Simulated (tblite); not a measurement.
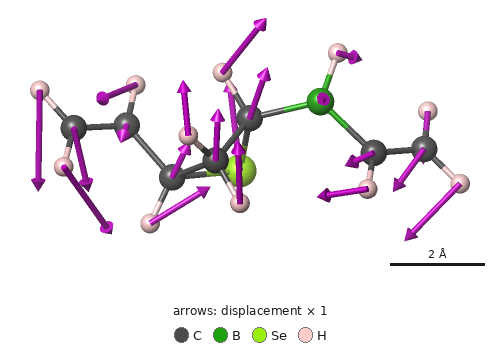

This is a relaxation of C7H11BSe. The starting structure is drawn; purple arrows show the displacements, at their true length. The two geometries are superimposed by the best rigid fit.

Style: ball-and-stick. Shown at a tilt.

Theory: GFN2-xTB geometry optimisation, gas phase in tblite 0.8.0. 

What did the optimiser do to the structure, and how much energy did it gain?

The energy falls by 1.243 eV in 219 geometry steps. The atom that moves furthest after the best rigid fit is an H atom (2.46 Å). By element the largest moves are H 2.46 Å, Se 2.00 Å, C 1.57 Å, B 0.40 Å. Near-neighbour distances that change, for instance: B–Se 2.917 → 2.458 Å, C–Se 1.914 → 2.037 Å, C–Se 1.943 → 2.043 Å, C–C 1.473 → 1.526 Å. Bond angles that change, for instance: B–C–Se 113.0° → 85.2°, C–C–C 88.5° → 100.6°, B–C–H 108.0° → 120.0°. Groups turn about C–C by about 55°, C–C by about 50°, C–Se by about 45°.

The GFN2-xTB geometry optimisation behind this (20 atoms in its input) took 7.5 s on one thread of AMD EPYC, with a peak memory of 0.18 GiB. The host was shared with other jobs.
